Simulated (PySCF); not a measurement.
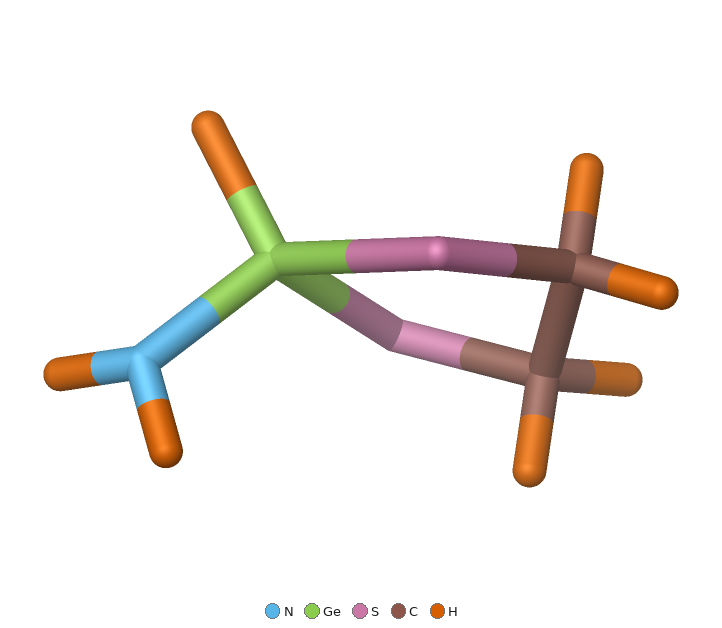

The geometry was computed by an optimisation with GFN2-xTB. No frequency run is at hand to confirm it as a minimum. Method: CAM-B3LYP/def2-SVPD, gas phase (PySCF 2.14.0). Excitations: vertical, linear response.

Computed properties:

The species is C₂H₇GeNS₂ (`[NH2][GeH]1[S]CC[S]1`).
- dipole moment: 1.23 D
- HOMO energy (Kohn–Sham orbital): −8.17 eV
- LUMO energy (Kohn–Sham orbital): 0.47 eV
- HOMO–LUMO gap: 8.64 eV
- mean static polarisability: 100.4 bohr³
- lowest vertical singlet excitation: 5.18 eV
- its oscillator strength: 0.001
- brightest of the 8 lowest singlets: 6.58 eV
- its oscillator strength: 0.05

The geometry is semi-empirical. Around Ge such bond lengths and angles can be off by a tenth of an ångström or more and by several degrees, and values that hang on the shape move with them.

Cost: the TDDFT CAM-B3LYP/def2-SVPD run behind this (13 atoms in its input) needed 34 s (wall time) on one thread (processor not recorded).
